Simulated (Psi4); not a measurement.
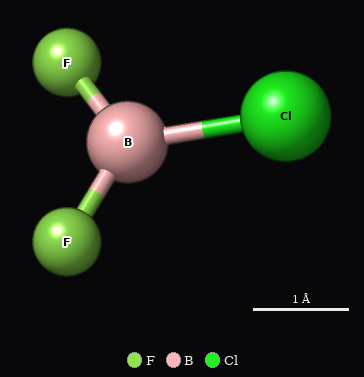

Figure 1. The structure as given in the input (ball-and-stick view, seen at a tilt). Bond lengths as drawn: B–Cl 1.74 Å and B–F 1.31 Å.

## Energy and gradient calculation of BClF$_{2}$

System: BClF$_{2}$, SMILES FB(F)Cl.
Method: TPSSh/6-31G*, RKS (Psi4 1.11).

The geometry comes from this level: PBE0-D4/def2-TZVP.

### What the program printed
```
gradient() will perform analytic gradient computation.

   => Loading Basis Set <=

    Name: 6-31G*
    Role: ORBITAL
    Keyword: BASIS

         ---------------------------------------------------------
                                   SCF
                              RKS Reference
                        1 Threads,   1525 MiB Core
         ---------------------------------------------------------

  ==> Geometry <==

    Molecular point group: c1
    Full point group: C1

    Geometry (in Angstrom), charge = 0, multiplicity = 1:

       Center              X                  Y                   Z               Mass
    ------------   -----------------  -----------------  -----------------  -----------------
         F           -0.441377764839    -1.321689954871    -0.719852828738    18.998403162730
         B           -0.334777764839    -0.108689954871    -0.235552828738    11.009305360000
         F           -1.279277764839     0.762710045129    -0.491252828738    18.998403162730
         CL           1.040222235161     0.337910045129     0.732147171262    34.968852682000

  Running in c1 symmetry.

  Rotational constants: A =      0.34803  B =      0.15670  C =      0.10805 [cm^-1]
  Rotational constants: A =  10433.74377  B =   4697.87926  C =   3239.33978 [MHz]
  Nuclear repulsion =  142.136300753478139

  Charge       = 0
  Multiplicity = 1
  Electrons    = 40
  Nalpha       = 20
  Nbeta        = 20

  ==> Algorithm <==

  SCF Algorithm Type is DF.
  DIIS enabled.
  MOM disabled.
  Fractional occupation disabled.
  Guess Type is SADNO.
  Energy threshold   = 1.00e-08
  Density threshold  = 1.00e-08
  Integral threshold = 1.00e-12

  ==> Primary Basis <==

  Basis Set: 6-31G*
    Blend: 6-31G*
    Number of shells: 26
    Number of basis functions: 64
    Number of Cartesian functions: 64
    Spherical Harmonics?: false
    Max angular momentum: 2

  ==> DFT Potential <==

   => LibXC <=

    Version 7.1.2

   => Composite Functional: TPSSH <=

    TPSSh Hyb-GGA Exchange-Correlation Functional

    Deriv               =              1
    GGA                 =           TRUE
    Meta                =           TRUE

    Exchange Hybrid     =           TRUE
    MP2 Hybrid          =          FALSE

   => Exchange Functionals <=

    0.9000   Tao, Perdew, Staroverov & Scuseria

   => Exact (HF) Exchange <=

    0.1000               HF

   => Correlation Functionals <=

    1.0000   Tao, Perdew, Staroverov & Scuseria

   => LibXC Density Thresholds  <==

    XC_HYB_MGGA_XC_TPSSH:  1.00E-15

   => Molecular Quadrature <=

    Radial Scheme          =       TREUTLER
    Pruning Scheme         =           NONE
    Nuclear Scheme         =       TREUTLER

    Blocking Scheme        =         OCTREE
    BS radius alpha        =              1
    Pruning alpha          =              1
    Radial Points          =             75
    Spherical Points       =            302
    Total Points           =          85076
    Total Blocks           =            708
    Max Points             =            256
    Max Functions          =             63
    Weights Tolerance      =       1.00E-15

   => Loading Basis Set <=

    Name: (6-31G* AUX)
    Role: JKFIT
    Keyword: DF_BASIS_SCF

  ==> Integral Setup <==

  DFHelper Memory: AOs need 0.013 GiB; user supplied 0.781 GiB.
  SCF_SUBTYPE=INCORE selected. In-core MEM_DF algorithm will be used.
  Using in-core AOs.

  ==> MemDFJK: Density-Fitted J/K Matrices <==

    J tasked:                   Yes
    K tasked:                   Yes
    wK tasked:                   No
    Memory [MiB]:               800
    Algorithm:                 Core
    Schwarz Cutoff:           1E-12
    Mask sparsity (%):       0.9277
    Fitting Condition:        1E-10

   => Auxiliary Basis Set <=

  Basis Set: (6-31G* AUX)
    Blend: CC-PVDZ-JKFIT
    Number of shells: 108
    Number of basis functions: 373
    Number of Cartesian functions: 373
    Spherical Harmonics?: false
    Max angular momentum: 3

  Cached 100.0% of DFT collocation blocks in 0.336 [GiB].

  Minimum eigenvalue in the overlap matrix is 5.1336274672E-03.
  Reciprocal condition number of the overlap matrix is 8.7328511132E-04.
    Using symmetric orthogonalization.

  ==> Pre-Iterations <==

   -------------------------------------------------------
    Irrep   Nso     Nmo     Nalpha   Nbeta   Ndocc  Nsocc
   -------------------------------------------------------
     A         64      64      20      20      20       0
   -------------------------------------------------------
    Total      64      64      20      20      20       0
   -------------------------------------------------------

  ==> Iterations <==

                           Total Energy        Delta E     RMS |[F,P]|

   @DF-RKS iter   1:  -684.25145848593286   -6.84251e+02   2.36506e-02 DIIS/ADIIS
   @DF-RKS iter   2:  -684.32205540565383   -7.05969e-02   1.83280e-02 DIIS/ADIIS
   @DF-RKS iter   3:  -684.77836223534337   -4.56307e-01   8.29533e-03 DIIS/ADIIS
   @DF-RKS iter   4:  -684.87519343569340   -9.68312e-02   2.22424e-03 DIIS/ADIIS
   @DF-RKS iter   5:  -684.88088472715640   -5.69129e-03   5.07902e-04 DIIS/ADIIS
   @DF-RKS iter   6:  -684.88141649077306   -5.31764e-04   1.22652e-04 DIIS/ADIIS
   @DF-RKS iter   7:  -684.88144747125602   -3.09805e-05   1.94008e-05 DIIS
   @DF-RKS iter   8:  -684.88144818684805   -7.15592e-07   2.06959e-06 DIIS
   @DF-RKS iter   9:  -684.88144819329193   -6.44388e-09   3.73560e-07 DIIS
   @DF-RKS iter  10:  -684.88144819340039   -1.08457e-10   2.50884e-07 DIIS
   @DF-RKS iter  11:  -684.88144819348292   -8.25366e-11   7.38876e-09 DIIS
  Energy and wave function converged.

  ==> Post-Iterations <==

   Electrons on quadrature grid:
      Ntotal   =   40.0000015154 ; deviation = 1.515e-06

    Orbital Energies [Eh]
    ---------------------

    Doubly Occupied:

       1A   -101.404609     2A    -24.655505     3A    -24.655451
       4A     -9.398848     5A     -7.146359     6A     -7.140231
       7A     -7.138470     8A     -6.852311     9A     -1.232675
      10A     -1.204851    11A     -0.839051    12A     -0.568295
      13A     -0.527778    14A     -0.496359    15A     -0.485758
      16A     -0.424667    17A     -0.412614    18A     -0.398932
      19A     -0.342258    20A     -0.327053

    Virtual:

      21A     -0.010807    22A      0.066933    23A      0.188270
      24A      0.196605    25A      0.332504    26A      0.375081
      27A      0.429358    28A      0.438142    29A      0.464766
      30A      0.489852    31A      0.526527    32A      0.655192
      33A      0.750997    34A      0.822802    35A      0.823505
      36A      0.851658    37A      1.020224    38A      1.063425
      39A      1.101315    40A      1.141823    41A      1.267817
      42A      1.296988    43A      1.302271    44A      1.342017
      45A      1.366059    46A      1.547468    47A      1.620571
      48A      1.645103    49A      1.773544    50A      1.792000
      51A      1.794065    52A      1.824557    53A      1.882640
      54A      1.947360    55A      2.262216    56A      2.282677
      57A      2.403678    58A      2.787062    59A      3.019757
      60A      3.266802    61A      3.396175    62A      4.194352
      63A      4.463819    64A      4.558732

    Final Occupation by Irrep:
              A
    DOCC [    20 ]
    NA   [    20 ]
    NB   [    20 ]

  @DF-RKS Final Energy:  -684.88144819348292

   => Energetics <=

    Nuclear Repulsion Energy =            142.1363007534781389
    One-Electron Energy =               -1229.8764930320460280
    Two-Electron Energy =                 451.0422966237786682
    DFT Exchange-Correlation Energy =     -48.1835525386936609
    Empirical Dispersion Energy =           0.0000000000000000
    VV10 Nonlocal Energy =                  0.0000000000000000
    Total Energy =                       -684.8814481934830383

Computation Completed

Properties will be evaluated at   0.000000,   0.000000,   0.000000 [a0]

Properties computed using the SCF density matrix

 Multipole Moments:

 ------------------------------------------------------------------------------------
     Multipole            Electronic (a.u.)      Nuclear  (a.u.)        Total (a.u.)
 ------------------------------------------------------------------------------------

 L = 1.  Multiply by 2.5417464519 to convert [e a0] to [Debye]
 Dipole X            :         -1.0487440            0.9901965           -0.0585475
 Dipole Y            :         -0.3403523            0.3216348           -0.0187175
 Dipole Z            :         -0.7379247            0.6969061           -0.0410186
 Magnitude           :                                                    0.0738964

 ------------------------------------------------------------------------------------

	total time  =          4 seconds =       0.07 minutes

         ------------------------------------------------------------
                                   SCF GRAD
         ------------------------------------------------------------

  ==> Geometry <==

    Molecular point group: c1
    Full point group: C1

    Geometry (in Angstrom), charge = 0, multiplicity = 1:

       Center              X                  Y                   Z               Mass
    ------------   -----------------  -----------------  -----------------  -----------------
         F           -0.441377764839    -1.321689954871    -0.719852828738    18.998403162730
         B           -0.334777764839    -0.108689954871    -0.235552828738    11.009305360000
         F           -1.279277764839     0.762710045129    -0.491252828738    18.998403162730
         CL           1.040222235161     0.337910045129     0.732147171262    34.968852682000

  Nuclear repulsion =  142.136300753478110

  ==> Basis Set <==

  Basis Set: 6-31G*
    Blend: 6-31G*
    Number of shells: 26
    Number of basis functions: 64
    Number of Cartesian functions: 64
    Spherical Harmonics?: false
    Max angular momentum: 2

  ==> DFJKGrad: Density-Fitted SCF Gradients <==

    Gradient:                    1
    J tasked:                  Yes
    K tasked:                  Yes
    wK tasked:                  No
    Integrals threads:           1
    Memory [MiB]:             1144
    Schwarz Cutoff:          1E-12
    Fitting Condition:       1E-10

   => Auxiliary Basis Set <=

  Basis Set: (6-31G* AUX)
    Blend: CC-PVDZ-JKFIT
    Number of shells: 108
    Number of basis functions: 373
    Number of Cartesian functions: 373
    Spherical Harmonics?: false
    Max angular momentum: 3

  ==> DFT Potential <==

   => LibXC <=

    Version 7.1.2

   => Composite Functional: TPSSH <=

    TPSSh Hyb-GGA Exchange-Correlation Functional

    Deriv               =              1
    GGA                 =           TRUE
    Meta                =           TRUE

    Exchange Hybrid     =           TRUE
    MP2 Hybrid          =          FALSE

   => Exchange Functionals <=

    0.9000   Tao, Perdew, Staroverov & Scuseria

   => Exact (HF) Exchange <=

    0.1000               HF

   => Correlation Functionals <=

    1.0000   Tao, Perdew, Staroverov & Scuseria

   => LibXC Density Thresholds  <==

    XC_HYB_MGGA_XC_TPSSH:  1.00E-15

   => Molecular Quadrature <=

    Radial Scheme          =       TREUTLER
    Pruning Scheme         =           NONE
    Nuclear Scheme         =       TREUTLER

    Blocking Scheme        =         OCTREE
    BS radius alpha        =              1
    Pruning alpha          =              1
    Radial Points          =             75
    Spherical Points       =            302
    Total Points           =          85076
    Total Blocks           =            708
    Max Points             =            256
    Max Functions          =             63
    Weights Tolerance      =       1.00E-15

  -Total Gradient:
     Atom            X                  Y                   Z
    ------   -----------------  -----------------  -----------------
       1        0.000377969928     0.009062345145     0.003364943410
       2       -0.001553024883    -0.000367079612    -0.001030668278
       3        0.006846656038    -0.006854019007     0.001661058477
       4       -0.005341517450    -0.001734600654    -0.003763545758

	total time  =          0 seconds =       0.00 minutes
```

### Standard output
```
gradient / Eh bohr^-1
[[ 0.000378  0.009062  0.003365]
 [-0.001553 -0.000367 -0.001031]
 [ 0.006847 -0.006854  0.001661]
 [-0.005342 -0.001735 -0.003764]]
energy = -684.8814481935 Eh
CURRENT ENERGY                                   -684.8814481935
CURRENT REFERENCE ENERGY                         -684.8814481935
DD SOLVATION ENERGY                                 0.0000000000
DFT FUNCTIONAL TOTAL ENERGY                      -684.8814481935
DFT TOTAL ENERGY                                 -684.8814481935
DFT VV10 ENERGY                                     0.0000000000
DFT XC ENERGY                                     -48.1835525387
GRID ELECTRONS ALPHA                               20.0000007577
GRID ELECTRONS BETA                                20.0000007577
GRID ELECTRONS TOTAL                               40.0000015154
NUCLEAR REPULSION ENERGY                          142.1363007535
ONE-ELECTRON ENERGY                             -1229.8764930320
PCM POLARIZATION ENERGY                             0.0000000000
PE ENERGY                                           0.0000000000
SCF ITERATION ENERGY                             -684.8814481935
SCF ITERATIONS                                     11.0000000000
SCF TOTAL ENERGY                                 -684.8814481935
TWO-ELECTRON ENERGY                               451.0422966238
XC GRID RADIAL POINTS                              75.0000000000
XC GRID SPHERICAL POINTS                          302.0000000000
XC GRID TOTAL POINTS                            85076.0000000000
```

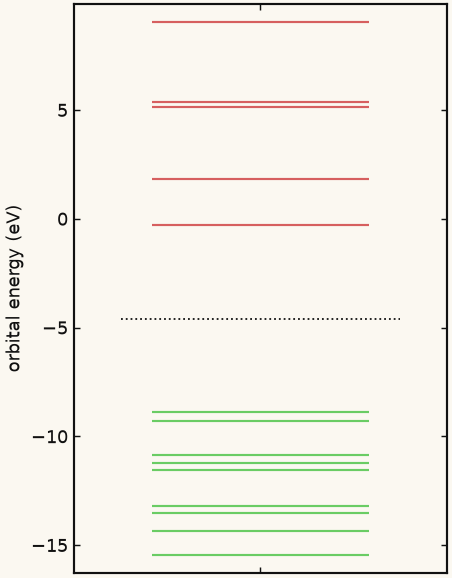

Figure 2. Orbital energies near the frontier; the dotted line parts filled from empty levels, and levels within 0.02 eV of each other stand side by side. Highest filled −8.90 eV, lowest empty −0.29 eV, 8.61 eV apart.

This output came from the following input.

### Input file (bclf2.py)
```python
import psi4

psi4.set_memory(1600000000)
psi4.set_num_threads(1)
psi4.core.set_output_file('run.log', False)

geom = psi4.geometry("""
0 1
F     -0.173700    -1.254300    -0.546300
B     -0.067100    -0.041300    -0.062000
F     -1.011600     0.830100    -0.317700
Cl     1.307900     0.405300     0.905700
symmetry c1
""")

options = {'basis': '6-31G*', 'scf_type': 'df', 'guess': 'sadno'}
psi4.set_options(options)

E, wfn = psi4.gradient("tpssh", return_wfn=True)
print('gradient / Eh bohr^-1')
print(E.np.round(6))
print(f'energy = {wfn.energy():.10f} Eh')
for k, v in sorted(psi4.core.scalar_variables().items()):
    print(f'{k:45s} {v:18.10f}')
```

Command:
```bash
python bclf2.py
```

### Summary

- outcome: converged
- total energy: −684.881448 hartree
- basis functions: 64
- largest force: 0.505 eV/Å
- HOMO: −8.90 eV
- LUMO: −0.29 eV
- dipole moment: 0.19 D
- hardware: 1 thread of AMD EPYC (Zen 5), 16 GiB of memory available, shared host
- wall time: 4.5 s
- peak memory: 0.55 GiB
